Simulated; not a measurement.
The americium ion Am²⁵⁺ in the configuration [Xe] 4f14 5d2 (high spin). Theory: scalar-relativistic Kohn-Sham, PBEsol, spin-polarised, spherical densities, point nucleus (computed with the in-house radial solver).

Wanted: the screened charge −r V(r) of the Kohn-Sham potential of spin up.

Close to the nucleus it reaches 94.7, near the nuclear charge 95. It falls through 60, midway between the nuclear and the ionic charge, at r = 0.096 bohr, and stands at 25.00 at the end of the plot (r = 3.1 bohr); the net charge is +25. The exact potential would level off one unit above the net charge.

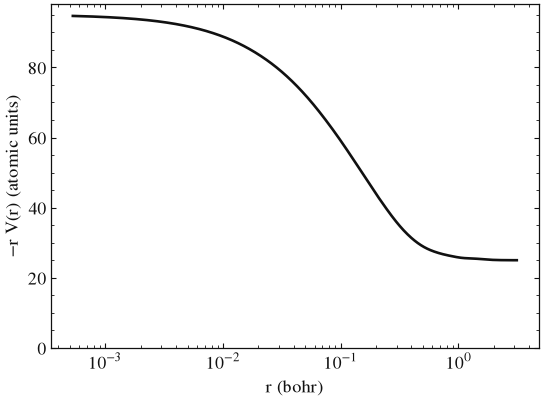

Run time: the run behind this took 0.41 s on one thread (processor not recorded).
